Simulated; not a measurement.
# H on the N site in BN: how the atoms around it move

H on the N site in BN, a crystal with space group P6₃mc: charge state +2, in a supercell of 128 atoms. The atoms were relaxed with r²SCAN.

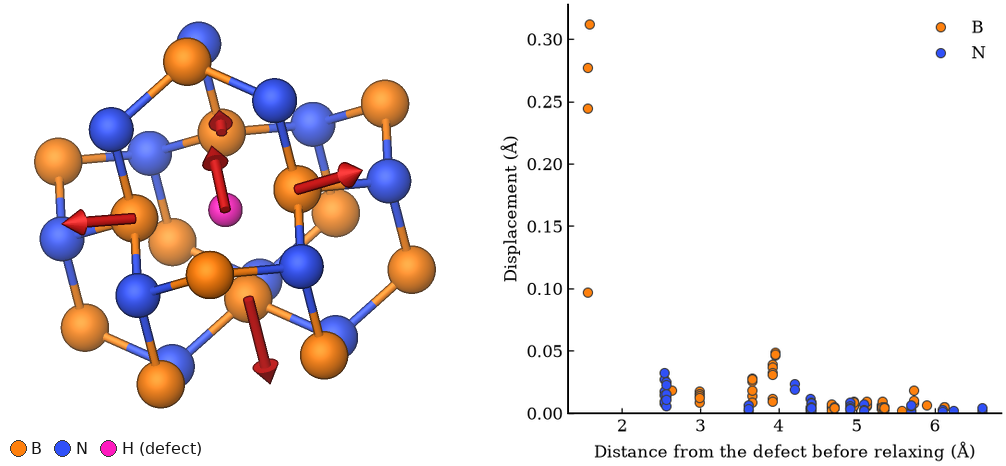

Left: the surroundings of the defect before relaxing, with arrows 5 times as long as the displacements. Right: how far each other atom moves.

The nearest neighbours of the H atom are four B. Some of them move toward it and others away: B from 1.56–1.58 Å to 1.41–2.01 Å. H itself leaves the site's centre by 0.25 Å. The largest displacement of another atom is 0.31 Å; beyond 4.9 Å, half the shortest distance between a defect and its periodic image, no atom moves by more than 0.02 Å.

The run (relaxation of atoms, r2SCAN, B64HN63, 128 atoms, charge +2, k-mesh 1×1×1, cutoff 500 eV) took 4.8 min on 4 threads of Arm Neoverse V1, shared host.
